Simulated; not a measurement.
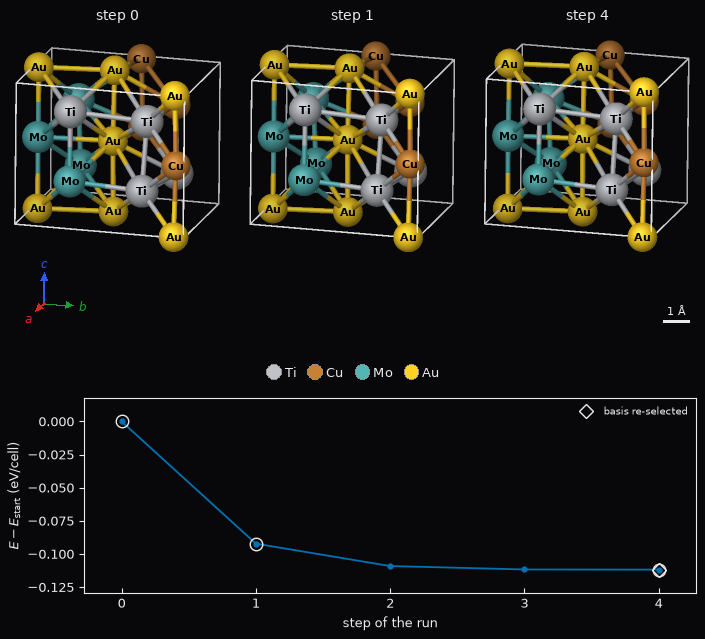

Frames of a relaxation of a crystal of TiCuMoAu (a generated structure, set up in P1) (coarse preliminary run), marked on the history of the run. The picture is a ball-and-stick view of the cell of the calculation, seen slightly off an axis.

Case: elements placed on the bcc lattice with unlike neighbours, relaxed further on a centred mesh.

Computed with DFT PBE, scalar-relativistic, plane waves, PAW. (plane-wave cutoff 420 eV; k-point mesh 3 × 3 × 4; occupations gaussian; smearing width 0.1 eV; no spin polarisation; cell and atoms relaxed; force threshold 0.04 eV/Å; at most 25 steps)

Q: Describe the path.

A: A Ti atom moves most relative to the cell: 0.11 Å along [−3 −2 3]. By element the largest moves are Ti 0.11 Å, Au 0.06 Å, Mo 0.06 Å, Cu 0.03 Å. The volume changes by +0.2 %, with a 6.696 → 6.613 Å (−1.2 %), b 6.768 → 6.688 Å (−1.2 %), c 5.505 → 5.650 Å (+2.6 %), α 91.6° → 91.4°, γ 85.0° → 85.3°. Some distances before and after: Mo–Mo 2.943 → 3.117 Å, Au–Cu 2.779 → 2.896 Å, Mo–Ti 2.801 → 2.917 Å, Cu–Ti 2.858 → 2.971 Å. The space group stays P1 (No. 1). Over 3 accepted moves (4 points after the start) the energy falls by 0.112 eV per cell of the calculation. The largest force component goes from 0.29 to 0.023 eV/Å. Pressure: 0.21 GPa at the start and 0.06 GPa at the end. At 1 point the geometry stayed and the basis and grid were re-selected for the new cell (energy shift of 0.1 meV per cell of the calculation at most each time). The run took 4.2 min on 4 threads of Intel(R) Xeon(R) Processor @ 2.50GHz (Skylake/Cascade Lake), on a shared host, peak memory 1.5 GiB. From step 0 to 1: a Ti atom moves most (0.06 Å), volume +0.2 %, energy −92.2 meV per cell of the calculation. From step 1 to 4: a Ti atom moves most (0.05 Å), energy −19.6 meV per cell of the calculation.
